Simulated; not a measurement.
Related calculations, starting from SiGeH2 (chair-type functionalised monolayer).

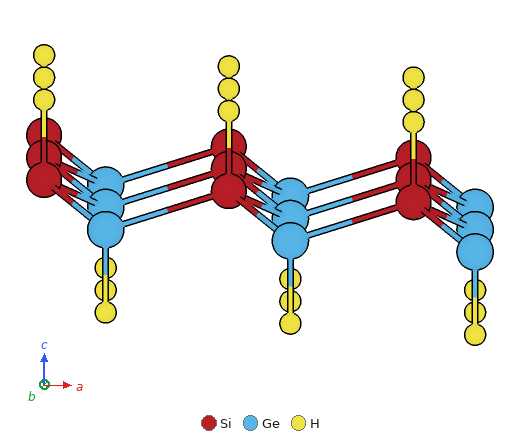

The structure (silicon red, germanium blue, hydrogen yellow). 3×3×1 cells are drawn.

The cell holds 4 atoms: 1 Si, 1 Ge and 2 H. Cell: a = 3.973 Å, b = 3.973 Å, c = 30.700 Å, α = 90.0°, β = 90.0°, γ = 120.0°. Vacuum lies along c.

```
Si Ge H
1.0
     3.97282    0.00000    0.00000
    -1.98641    3.44056    0.00000
     0.00000    0.00000   30.70000
Si Ge H
1 1 2
Direct
  0.33333 0.66667 0.51258
  0.66667 0.33333 0.48903
  0.33333 0.66667 0.56146
  0.66667 0.33333 0.43854
```

The structure was relaxed with PBE. The runs that relaxed it are not among those shown.

G0W0 on PBE, 6×6×1 mesh, PAW set soft_1 files, bands and screening cutoff raised together. Program: an electronic-structure code.

| run | 1000 / bands | G0W0 gap (eV) |
| --- | --- | --- |
| 1504 bands, 135 eV | 0.6649 | 3.147 |
| 388 bands, 54 eV | 2.577 | 3.095 |
| 143 bands, 27 eV | 6.993 | 2.942 |

Question: Fit the values against 1000 / bands by a straight line and predict the withheld run, 823 bands, 90 eV (1000 / bands = 1.215). How good is the prediction?

Least squares: the means are x = 3.412 and y = 3.062 eV; Σ(x − x̄)(y − ȳ) = -0.691 and Σ(x − x̄)² = 21.07, so the slope is -0.0328.

G0W0: 3.174 −0.0328 x eV, with an r.m.s. residual of 0.005 eV. It predicts 3.134 eV; the run gave 3.147 eV, a miss of +0.013 eV, 6 % of the range of the series. The prediction is good.

With all rows in place the slope between neighbours lies between -0.03756 and -0.001201, so the series is no line and its intercept is not to be trusted; the two rows nearest to it give 3.148 eV.

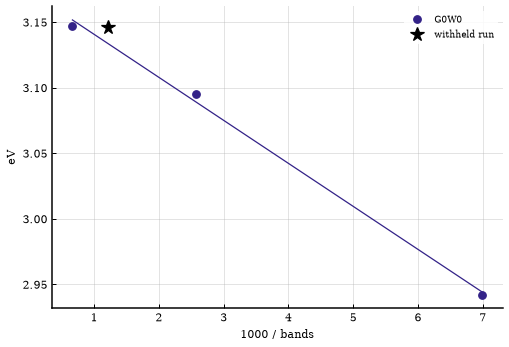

The fit and the withheld run.

Limits: not at the basis limit; coarse mesh for a sheet; no spin-orbit coupling.

Measured cost of this study's runs, whether or not they are used above (G0W0, PBE, SiGeH2, 4 atoms, k-mesh 6×6×1, cutoff 420 eV, contour deformation), all on 4 threads of AMD EPYC 9R45 (Zen 5), shared host:

| empty bands | screening cutoff | wall time |
| --- | --- | --- |
| 813 | 90 eV | 3.6 min |
| 133 | 27 eV | 10 s |
| 378 | 54 eV | 47 s |
| 1494 | 135 eV | 16 min |

[Paths, hosts, dates, memory and timing lines, banners, echoed tables and standing remarks are left out of the program output.]

[Logs are printed without paths, hosts, clocks, repeated set-up lines and the standing remarks that a program may print on its own settings, such as how far it seeks lower states.]

[Runs of the session that timed out or met a known fault of the program may be left out.]

[Cells called generated may have been cut or substituted from an entry of the Crystallography Open Database or the Materials Project.]

[Hosts, paths, dates, database ids (printed as entryN), source tags and the programs' standing remarks are cut or masked in the printed files.]
